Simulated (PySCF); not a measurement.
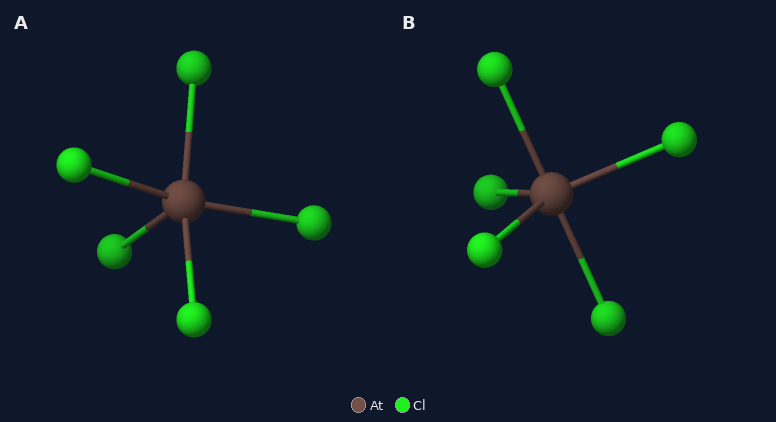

2 stationary structures of one formula. Geometries: B3LYP/def2-SVP with core potentials. Electronic energies: B3LYP/def2-SVP with core potentials (PySCF 2.14.0), without zero-point energy.

Question: Which structure is the most stable?

Answer: B is lowest (D3h, a minimum); A lies 0.5 kJ/mol above it (C4v, a minimum).

The run warned: a mode under 25 cm-1 is near the numerical noise.

Its softest mode lies under 30 cm⁻¹, so another, bent or twisted shape can't be ruled out.

Of two timed runs behind this (inputs of 6 atoms), the shorter took 44 s of wall time and the longer 50 s, on 4 threads of Arm Neoverse V2 (where recorded). Some hosts were shared with other jobs, which can slow a run.
